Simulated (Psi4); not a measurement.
Single-point calculation of GeS

GeS (germanium sulfide (GeS)), computed with CCSD/cc-pVDZ, RHF (Psi4 1.11).

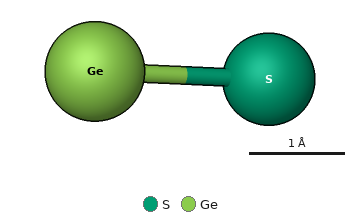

Figure 1. The structure (ball-and-stick view, seen at a tilt). Sticks mark near contacts. Bond lengths as drawn: Ge–S 2.01 Å.

### Input file (job.py)
```python
import psi4

psi4.set_memory('1600 MB')
psi4.set_num_threads(1)
psi4.core.set_output_file('ges.out', False)

geom = psi4.geometry("""
0 1
S      0.000000     0.000000     0.000000
Ge     0.000000     0.000000     2.012086
symmetry c1
""")

options = {'basis': 'cc-pVDZ', 'reference': 'rhf', 'scf_type': 'pk', 'num_frozen_docc': 14, 'guess': 'sap'}
psi4.set_options(options)

result, w = psi4.energy('ccsd', return_wfn=True)
print('E =', round(result, 9))
```

Hardware: 1 thread of INTEL XEON PLATINUM @ 2.10GHz (Emerald Rapids), 24 GiB of memory available, shared host.

Run as:
```bash
python job.py
```

### Output
```
=> Loading Basis Set <=

    Name: CC-PVDZ
    Role: ORBITAL
    Keyword: BASIS

         ---------------------------------------------------------
                                   SCF
                              RHF Reference
                        1 Threads,   1525 MiB Core
         ---------------------------------------------------------

  ==> Geometry <==

    Molecular point group: c1
    Full point group: C_inf_v

    Geometry (in Angstrom), charge = 0, multiplicity = 1:

       Center              X                  Y                   Z               Mass
    ------------   -----------------  -----------------  -----------------  -----------------
         S            0.000000000000     0.000000000000    -1.404582146376    31.972071174400
         GE           0.000000000000     0.000000000000     0.607503853624    73.921177761000

  Running in c1 symmetry.

  Rotational constants: A = ************  B =      0.18657  C =      0.18657 [cm^-1]
  Rotational constants: A = ************  B =   5593.10207  C =   5593.10207 [MHz]
  Nuclear repulsion =  134.655641887593276

  Charge       = 0
  Multiplicity = 1
  Electrons    = 48
  Nalpha       = 24
  Nbeta        = 24

  ==> Algorithm <==

  SCF Algorithm Type is PK.
  DIIS enabled.
  MOM disabled.
  Fractional occupation disabled.
  Guess Type is SAP.
  Energy threshold   = 1.00e-08
  Density threshold  = 1.00e-08
  Integral threshold = 1.00e-12

  ==> Primary Basis <==

  Basis Set: CC-PVDZ
    Blend: CC-PVDZ
    Number of shells: 19
    Number of basis functions: 45
    Number of Cartesian functions: 48
    Spherical Harmonics?: true
    Max angular momentum: 2

  ==> Integral Setup <==

  Using in-core PK algorithm.
   Calculation information:
      Number of atoms:                   2
      Number of AO shells:              19
      Number of primitives:            140
      Number of atomic orbitals:        48
      Number of basis functions:        45

      Integral cutoff                 1.00e-12
      Number of threads:                 1

  Performing in-core PK
  Using 1072260 doubles for integral storage.
  We computed 18145 shell quartets total.
  Whereas there are 18145 unique shell quartets.

  ==> DiskJK: Disk-Based J/K Matrices <==

    J tasked:                  Yes
    K tasked:                  Yes
    wK tasked:                  No
    Memory [MiB]:             1144
    Schwarz Cutoff:          1E-12

  Minimum eigenvalue in the overlap matrix is 1.7485819617E-02.
  Reciprocal condition number of the overlap matrix is 5.9134273355E-03.
    Using symmetric orthogonalization.

  ==> Pre-Iterations <==

  ==> SAP guess <==

   => Molecular Quadrature <=

    Radial Scheme          =       TREUTLER
    Pruning Scheme         =           NONE
    Nuclear Scheme         =       TREUTLER

    Blocking Scheme        =         OCTREE
    BS radius alpha        =              1
    Pruning alpha          =              1
    Radial Points          =             75
    Spherical Points       =            302
    Total Points           =          41367
    Total Blocks           =            381
    Max Points             =            255
    Max Functions          =             45
    Weights Tolerance      =       1.00E-15

   -------------------------------------------------------
    Irrep   Nso     Nmo     Nalpha   Nbeta   Ndocc  Nsocc
   -------------------------------------------------------
     A         45      45      24      24      24       0
   -------------------------------------------------------
    Total      45      45      24      24      24       0
   -------------------------------------------------------

  ==> Iterations <==

                        Total Energy        Delta E     RMS |[F,P]|

   @RHF iter   1: -2472.71719002033569   -2.47272e+03   1.24238e-02 ADIIS/DIIS
   @RHF iter   2: -2472.85401779251060   -1.36828e-01   5.82859e-03 ADIIS/DIIS
   @RHF iter   3: -2472.89755603673029   -4.35382e-02   1.85029e-03 ADIIS/DIIS
   @RHF iter   4: -2472.90259796979217   -5.04193e-03   2.85541e-04 ADIIS/DIIS
   @RHF iter   5: -2472.90280396594062   -2.05996e-04   8.05310e-05 DIIS
   @RHF iter   6: -2472.90282724918370   -2.32832e-05   2.39775e-05 DIIS
   @RHF iter   7: -2472.90282980413349   -2.55495e-06   8.62805e-06 DIIS
   @RHF iter   8: -2472.90283017936190   -3.75228e-07   1.14975e-06 DIIS
   @RHF iter   9: -2472.90283018522496   -5.86306e-09   1.36405e-07 DIIS
   @RHF iter  10: -2472.90283018528362   -5.86624e-11   2.60985e-08 DIIS
   @RHF iter  11: -2472.90283018528589   -2.27374e-12   2.77237e-09 DIIS
  Energy and wave function converged.

  ==> Post-Iterations <==

    Orbital Energies [Eh]
    ---------------------

    Doubly Occupied:

       1A   -405.336470     2A    -91.935624     3A    -52.237427
       4A    -46.325610     5A    -46.325610     6A    -46.323865
       7A     -8.939162     8A     -7.252458     9A     -6.619901
      10A     -6.618114    11A     -6.618114    12A     -5.224937
      13A     -5.224937    14A     -5.220029    15A     -1.692551
      16A     -1.692551    17A     -1.687167    18A     -1.686108
      19A     -1.686108    20A     -0.928680    21A     -0.583615
      22A     -0.380453    23A     -0.374487    24A     -0.374487

    Virtual:

      25A      0.024703    26A      0.024703    27A      0.168082
      28A      0.341058    29A      0.433336    30A      0.433336
      31A      0.443882    32A      0.534020    33A      0.534020
      34A      0.555299    35A      0.555299    36A      0.587310
      37A      0.746929    38A      0.746929    39A      0.871879
      40A      0.876892    41A      0.876892    42A      0.980322
      43A      1.060659    44A      1.060659    45A      1.417692

    Final Occupation by Irrep:
              A
    DOCC [    24 ]
    NA   [    24 ]
    NB   [    24 ]

  @RHF Final Energy: -2472.90283018528589

   => Energetics <=

    Nuclear Repulsion Energy =            134.6556418875932764
    One-Electron Energy =               -3712.5400125709211352
    Two-Electron Energy =                1104.9815404980413405
    Total Energy =                      -2472.9028301852863478

Computation Completed

Properties will be evaluated at   0.000000,   0.000000,   0.000000 [a0]

Properties computed using the SCF density matrix

 Multipole Moments:

 ------------------------------------------------------------------------------------
     Multipole            Electronic (a.u.)      Nuclear  (a.u.)        Total (a.u.)
 ------------------------------------------------------------------------------------

 L = 1.  Multiply by 2.5417464519 to convert [e a0] to [Debye]
 Dipole X            :          0.0000000            0.0000000            0.0000000
 Dipole Y            :          0.0000000            0.0000000            0.0000000
 Dipole Z            :          6.8144755           -5.7319003            1.0825752
 Magnitude           :                                                    1.0825752

 ------------------------------------------------------------------------------------

	total time  =          6 seconds =       0.10 minutes
 MINTS: Wrapper to libmints.

   Calculation information:
      Number of threads:                 1
      Number of atoms:                   2
      Number of AO shells:              19
      Number of SO shells:              19
      Number of primitives:            140
      Number of atomic orbitals:        48
      Number of basis functions:        45

      Number of irreps:                  1
      Integral cutoff                 1.00e-12
      Number of functions per irrep: [  45 ]

 OEINTS: Overlap, kinetic, potential, dipole, and quadrupole integrals
         stored in file 35.

      Computing two-electron integrals...done
      Computed 121564 non-zero two-electron integrals.
        Stored in file 33.

	Wfn Parameters:
	--------------------
	Wavefunction         = CCSD
	Number of irreps     = 1
	Number of MOs        = 45
	Number of active MOs = 31
	AO-Basis             = NONE
	Semicanonical        = false
	Reference            = RHF
	Print Level          = 1

	IRREP	# MOs	# FZDC	# DOCC	# SOCC	# VIRT	# FZVR
	-----	-----	------	------	------	------	------
	 A	   45	    14	    10	    0	    21	    0
	Transforming integrals...
	IWL integrals will be deleted.
	(OO|OO)...
	Presorting SO-basis two-electron integrals.
	Sorting File: SO Ints (nn|nn) nbuckets = 1
	Constructing frozen core operators
	Starting first half-transformation.
	Sorting half-transformed integrals.
	First half integral transformation complete.
	Starting second half-transformation.
	Two-electron integral transformation complete.
	(OO|OV)...
	Starting second half-transformation.
	Two-electron integral transformation complete.
	(OO|VV)...
	Starting second half-transformation.
	Two-electron integral transformation complete.
	(OV|OO)...
	Starting first half-transformation.
	Sorting half-transformed integrals.
	First half integral transformation complete.
	Starting second half-transformation.
	Two-electron integral transformation complete.
	(OV|OV)...
	Starting second half-transformation.
	Two-electron integral transformation complete.
	(OV|VV)...
	Starting second half-transformation.
	Two-electron integral transformation complete.
	(VV|OO)...
	Starting first half-transformation.
	Sorting half-transformed integrals.
	First half integral transformation complete.
	Starting second half-transformation.
	Two-electron integral transformation complete.
	(VV|OV)...
	Starting second half-transformation.
	Two-electron integral transformation complete.
	(VV|VV)...
	Starting second half-transformation.
	Two-electron integral transformation complete.
	Frozen core energy     =  -2480.58475969102619

	Size of irrep 0 of <ab|cd> integrals:      0.194 (MW) /      1.556 (MB)
	Total:                                     0.194 (MW) /      1.556 (MB)

	Size of irrep 0 of <ia|bc> integrals:      0.093 (MW) /      0.741 (MB)
	Total:                                     0.093 (MW) /      0.741 (MB)

	Size of irrep 0 of tijab amplitudes:       0.044 (MW) /      0.353 (MB)
	Total:                                     0.044 (MW) /      0.353 (MB)

	Nuclear Rep. energy          =    134.65564188759328
	SCF energy                   =  -2472.90283018528589
	One-electron energy          =   -231.77501032709409
	Two-electron energy          =    104.80129794523830
	Reference energy             =  -2472.90283018528862

	total time  =          0 seconds =       0.00 minutes
            **************************
            *                        *
            *        CCENERGY        *
            *                        *
            **************************

    Nuclear Rep. energy (wfn)     =  134.655641887593276
    SCF energy          (wfn)     = -2472.902830185285893
    Reference energy    (file100) = -2472.902830185288622

    Input parameters:
    -----------------
    Wave function   =     CCSD
    Reference wfn   =     RHF
    Brueckner       =     No
    Memory (Mbytes) =     1600.0
    Maxiter         =     50
    R_Convergence   =     1.0e-07
    E_Convergence   =     1.0e-06
    Restart         =     Yes
    DIIS            =     Yes
    AO Basis        =     NONE
    ABCD            =     NEW
    Cache Level     =     2
    Cache Type      =     LOW
    Print Level     =     1
    Num. of threads =     1
    # Amps to Print =     10
    Print MP2 Amps? =     No
    Analyze T2 Amps =     No
    Print Pair Ener =     No
    Local CC        =     No
    SCS-MP2         =     False
    SCSN-MP2        =     False
    SCS-CCSD        =     False

MP2 correlation energy -0.2174761469751313
                Solving CC Amplitude Equations
                ------------------------------
  Iter             Energy              RMS        T1Diag      D1Diag    New D1Diag    D2Diag
  ----     ---------------------    ---------   ----------  ----------  ----------   --------
     0        -0.217476146975131    0.000e+00    0.000000    0.000000    0.000000    0.150991
     1        -0.224781024868739    8.232e-02    0.014075    0.041694    0.041694    0.166863
     2        -0.233214930882883    3.218e-02    0.014244    0.041482    0.041482    0.177751
     3        -0.236305637200944    1.748e-02    0.018298    0.054050    0.054050    0.185421
     4        -0.236098865894444    4.610e-03    0.019371    0.057281    0.057281    0.185433
     5        -0.236195993693710    1.832e-03    0.019910    0.059004    0.059004    0.185209
     6        -0.236185577760461    4.185e-04    0.020000    0.059282    0.059282    0.185034
     7        -0.236187542712127    9.203e-05    0.020009    0.059315    0.059315    0.185005
     8        -0.236187740434730    2.783e-05    0.020013    0.059328    0.059328    0.185002
     9        -0.236187260978253    6.793e-06    0.020013    0.059330    0.059330    0.185001
    10        -0.236187234863709    1.648e-06    0.020013    0.059330    0.059330    0.185001
    11        -0.236187240472157    4.717e-07    0.020013    0.059330    0.059330    0.185001
    12        -0.236187259343870    1.476e-07    0.020013    0.059330    0.059330    0.185001
    13        -0.236187262279700    3.258e-08    0.020013    0.059330    0.059330    0.185001

    Iterations converged.

    Largest TIA Amplitudes:
              8   0        -0.0549314998
              9   1        -0.0549314998
              6   2        -0.0195557739
              8   9         0.0129928392
              9  10         0.0129928392
              7   2        -0.0107497086
              8  13        -0.0106183842
              9  12         0.0106183842
              8   5        -0.0083761810
              9   4        -0.0083761810

    Largest TIjAb Amplitudes:
      8   8   0   0        -0.0823913131
      9   9   1   1        -0.0823913131
      8   9   0   1        -0.0519150634
      9   8   1   0        -0.0519150634
      7   7   0   0        -0.0487786364
      7   7   1   1        -0.0487786364
      6   6   0   0        -0.0426712813
      6   6   1   1        -0.0426712813
      7   7   2   2        -0.0380985921
      7   7   6   6        -0.0350831644

    SCF energy       (wfn)                    = -2472.902830185285893
    Reference energy (file100)                = -2472.902830185288622

    Opposite-spin MP2 correlation energy      =   -0.159334847123281
    Same-spin MP2 correlation energy          =   -0.058141299851850
    Singles MP2 correlation energy            =   -0.000000000000000
    MP2 correlation energy                    =   -0.217476146975131
      * MP2 total energy                      = -2473.120306332263681

    Opposite-spin CCSD correlation energy     =   -0.182986807305093
    Same-spin CCSD correlation energy         =   -0.053200454974606
    Singles CCSD correlation energy           =    0.000000000000000
    CCSD correlation energy                   =   -0.236187262279700
      * CCSD total energy                     = -2473.139017447568222
```

### Standard output
```
E = -2473.139017448
```

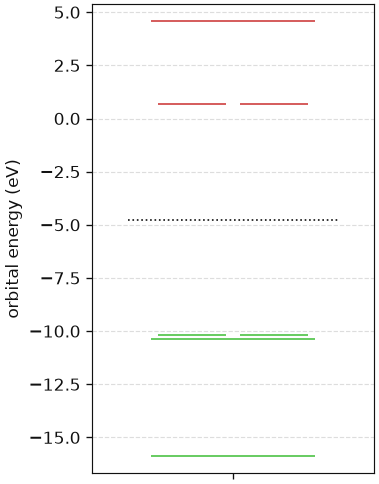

Figure 2. Orbital energies near the frontier (SCF reference); the dotted line parts filled from empty levels, and levels within 0.02 eV of each other stand side by side. Highest filled −10.19 eV, lowest empty 0.67 eV, 10.86 eV apart.

### Summary

| quantity | value |
| --- | --- |
| outcome | converged |
| total energy | −2473.139017 hartree |
| SCF energy | −2472.902830 hartree |
| MP2 energy | −2473.120306 hartree |
| CCSD energy | −2473.139017 hartree |
| correlation energy | −0.236187 hartree |
| basis functions | 45 |
| T1 diagnostic | 0.020 |
| HOMO of the SCF reference | −10.19 eV |
| LUMO of the SCF reference | 0.67 eV |
| wall time | 14 s |
| peak memory | 0.38 GiB |

The record of the run, not the program, notes: large T1.
